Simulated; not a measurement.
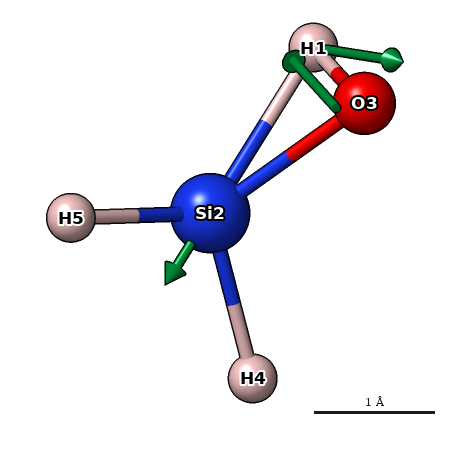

Arrows show the forces on the atoms, 0.3 Å of arrow for 1 eV/Å; forces under a tenth of the largest aren't drawn. Charge 0, doublet. Level of theory: PBE0-D4/def2-SVP.

### Which bond do the forces act along most?

H1–O3, now 1.201 Å: the forces pull its atoms together, so a first step downhill shortens it.

List the force components in the frame of the picture (x right, y up, z towards the viewer), in eV/Å.

```json
{"atom": "H1", "Fx": "2.16", "Fy": "−0.34", "Fz": "2.96"}
{"atom": "Si2", "Fx": "−0.76", "Fy": "−1.21", "Fz": "0.42"}
{"atom": "O3", "Fx": "−1.41", "Fy": "1.55", "Fz": "−3.38"}
{"atom": "H4", "Fx": "0.00", "Fy": "0.01", "Fz": "0.01"}
{"atom": "H5", "Fx": "0.01", "Fy": "0.00", "Fz": "0.00"}
```

The PBE0-D4/def2-SVP run behind this (5 atoms in its input) needed 14 s (wall time) on 2 threads of Arm Neoverse V1. The host was shared, and the program was a development build.
